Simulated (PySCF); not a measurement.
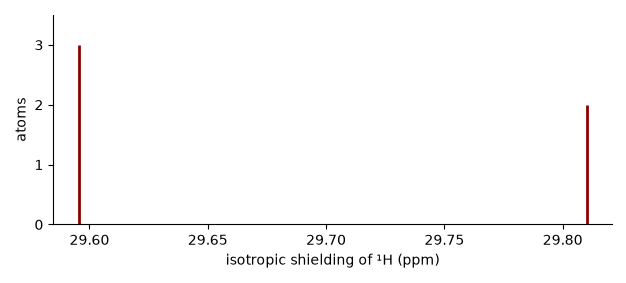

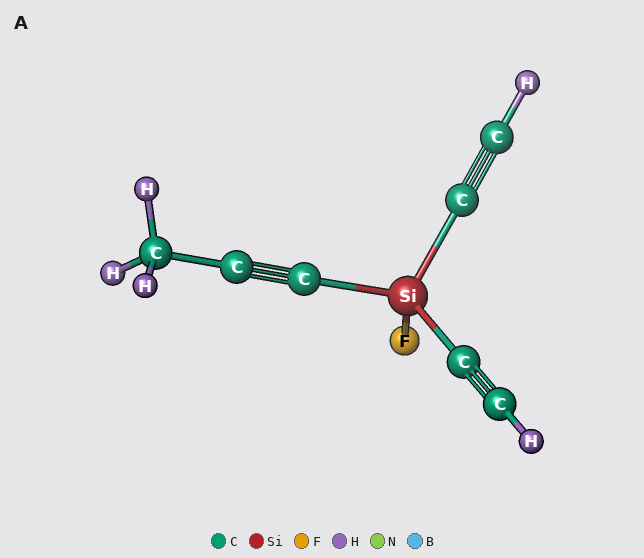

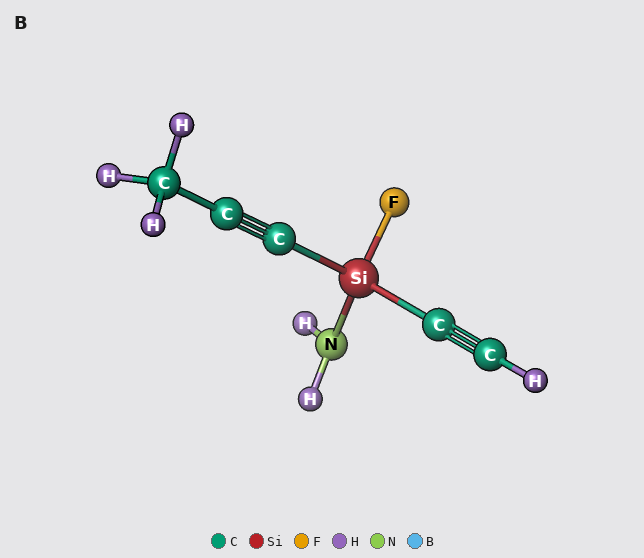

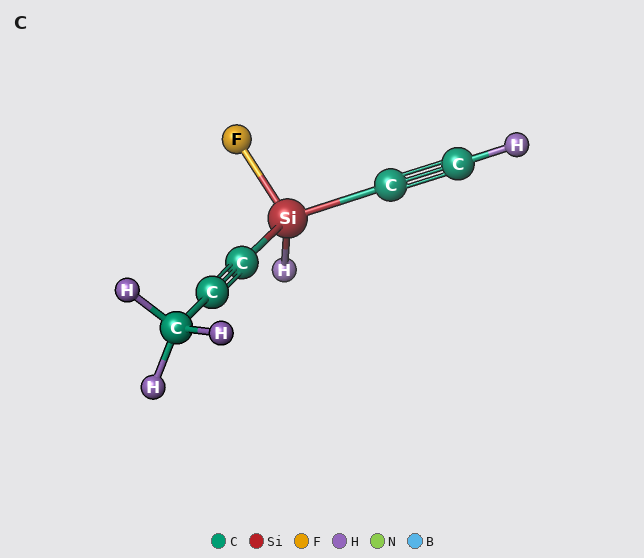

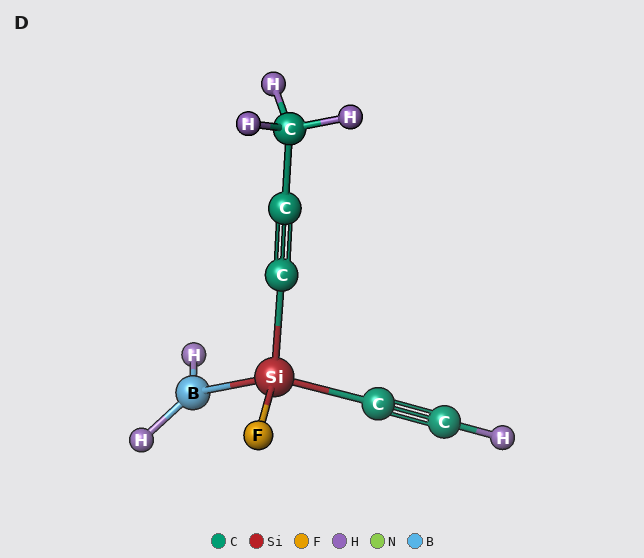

The sticks are computed shieldings of one of the molecules, for one fixed geometry (GFN2-xTB) with near-equal lines merged to their mean. Low shielding means a high chemical shift. Method: GIAO PBE0/pcSseg-1 NMR shielding, non-relativistic, gas phase (PySCF 2.14.0).

Question: Which molecule gives this pattern?

Answer: A, `C#C[Si](F)(C#C)C#CC`. Its 5 H atoms give lines at 29.60 (3 atoms), 29.81 (2 atoms) ppm.

The geometry is semi-empirical. Around B, Si such bond lengths and angles can be off by a tenth of an ångström or more and by several degrees, and values that hang on the shape move with them.

Run times: 4 timed runs behind this (PBE0/pcSseg-1 NMR shielding; inputs of 12 to 14 atoms) needed 38 to 64 s of wall time each, on one thread of Arm Neoverse N1. The hosts were shared with other jobs, which can slow a run.
